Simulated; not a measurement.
# Calculations on AlPH4ClF

## 1. Relaxation

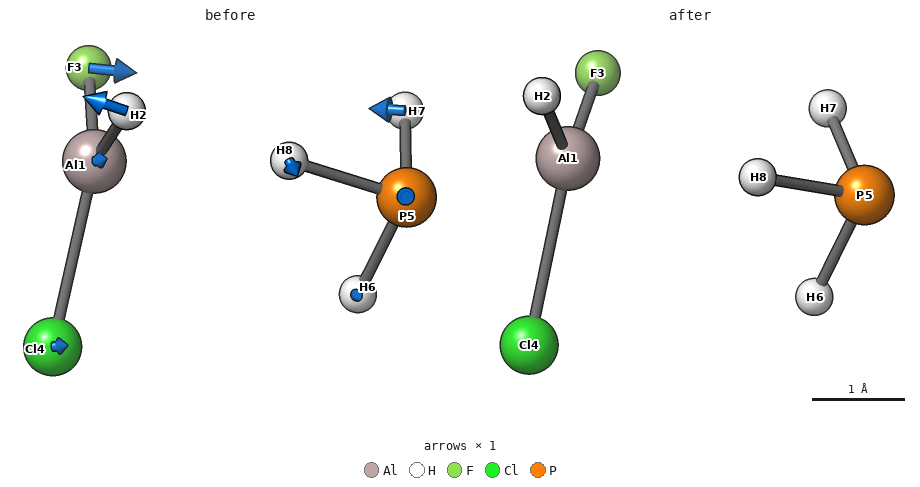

The structure of AlPH$_{4}$ClF before (left) and after (right) a relaxation, at one scale. The blue arrows give the displacements, at their true length.

A ball-and-stick model, seen face on.

The run was meant to prepare an end point of a later path (reaction) calculation, from a guessed geometry; whether the relaxed structure still is that end point isn't judged here.

The calculation used an electronic-structure code, RKS PBE0-D4/6-31G*. (no spin polarisation; force threshold 0.03 eV/Å; at most 50 steps)

Summarise the run.

Answer. The energy falls by 0.173 eV in 10 accepted moves (11 points after the start). Largest force component: 0.5 eV/Å at the start, 0.0075 eV/Å at the end. The line search rejected the trial step at point 10 of the run, counted from 0. F3 moves most after the best rigid fit: 0.54 Å. Largest moves by element: F 0.54 Å, H 0.52 Å, P 0.21 Å, Cl 0.20 Å, Al 0.18 Å. Near-neighbour distances that change, for instance: Al1–P5 3.476 → 3.269 Å, Al1–H2 1.562 → 1.573 Å, Al1–Cl4 2.092 → 2.101 Å, P5–H6 1.427 → 1.420 Å. The run took 42 s on 1 thread of Arm Neoverse V2 (shared host), peak memory 0.16 GiB.

## 2. Relaxation

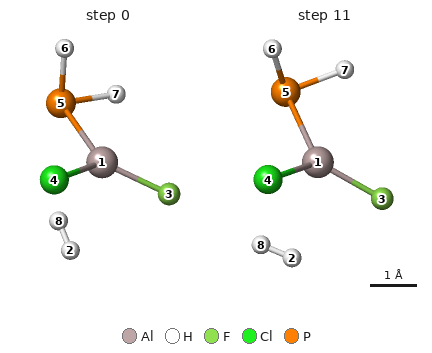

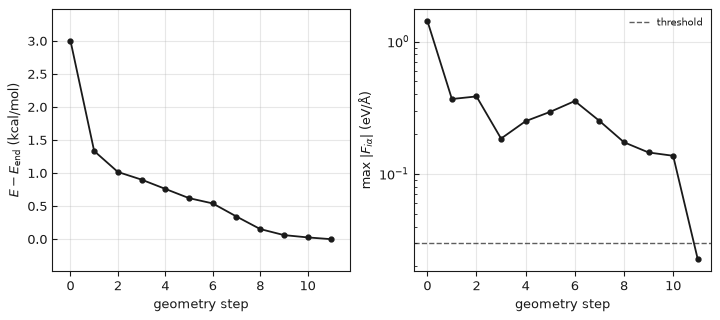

First and last geometry of a relaxation of AlPH₄ClF, with the history of the run. The picture is a ball-and-stick view, seen from a free direction.

The run was meant to prepare an end point of a later path (reaction) calculation, from a guessed geometry; whether the relaxed structure still is that end point isn't judged here.

These are results of RKS PBE0-D4/6-31G* in the program, not measurements. Settings: no spin polarisation; force threshold 0.03 eV/Å; at most 50 steps.

Question: What do the curves and the structures tell?

Answer: It converged. H8 moves most after the best rigid fit: 0.71 Å. By element the largest moves are H 0.71 Å, P 0.36 Å, F 0.32 Å, Cl 0.29 Å, Al 0.27 Å. Near-neighbour distances that change, for instance: H2–H8 0.711 → 0.747 Å, Al1–P5 2.287 → 2.308 Å. Bond angles that change, for instance: Al1–P5–H6 95.8° → 92.6°. Among other motions, groups turn about Al1–P5 by about 20°. After 11 geometry steps the energy has fallen by 3.01 kcal/mol. Largest force component: 1.4 eV/Å at the start, 0.023 eV/Å at the end.

```tsv
step	E − E(0), kcal/mol	largest force component, eV/Å
0	0.00	1.4388
1	-1.67	0.3681
2	-1.99	0.3850
3	-2.11	0.1849
4	-2.25	0.2504
5	-2.39	0.2945
6	-2.47	0.3553
7	-2.66	0.2517
8	-2.85	0.1735
9	-2.94	0.1452
10	-2.98	0.1371
11	-3.01	0.0227
```

Limits of the set-up: the start holds two separate molecules, 2.5 Å apart at their closest, whose relative position is a soft coordinate.

## 3. Path

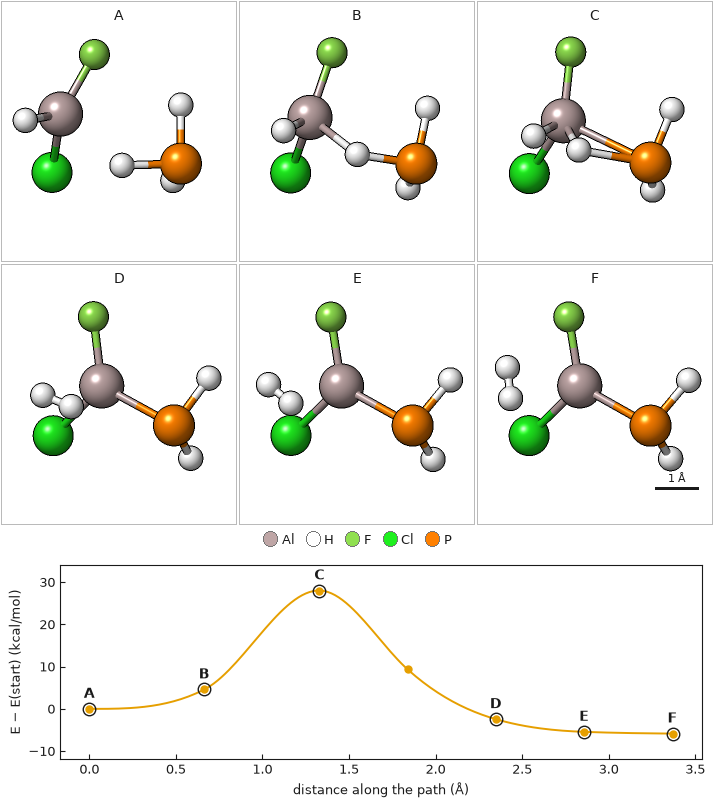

A search for the minimum-energy path of AlPH4ClF, made up at the start of AlHClF and PH3 by the nudged elastic band. Images are numbered from 0 (start) to 6 (end). Frames A to F are images 0, 1, 2, 4, 5, 6. The picture is a ball-and-stick view, seen from a free direction.

Level of theory: RKS PBE0-D4/6-31G*. Settings: 5 movable images; climbing image; force threshold 0.05 eV/Å; iteration limit 60; starting path through a guess of the saddle point.

### Describe the mechanism and the energy profile.

Breaking: Al–H (1.57 → 2.53 Å), H–P (1.43 → 3.45 Å). Forming: Al–P (3.27 → 2.31 Å), H–H (2.53 → 0.75 Å). The highest point, image 2, lies 28.0 kcal/mol above the start and 33.9 kcal/mol above the end; the end is at −5.8 kcal/mol relative to the start. The band converged in 13 iterations, with a climbing image at the top. At the top, the vibrational analysis gives one imaginary mode (1306i cm⁻¹), as a transition state must have.

Limits of the set-up: the start holds two separate molecules, 2.4 Å apart at their closest, whose relative position is a soft coordinate.

The run took 3.6 min on 1 thread of Arm Neoverse V2 (shared host), peak memory 0.16 GiB.
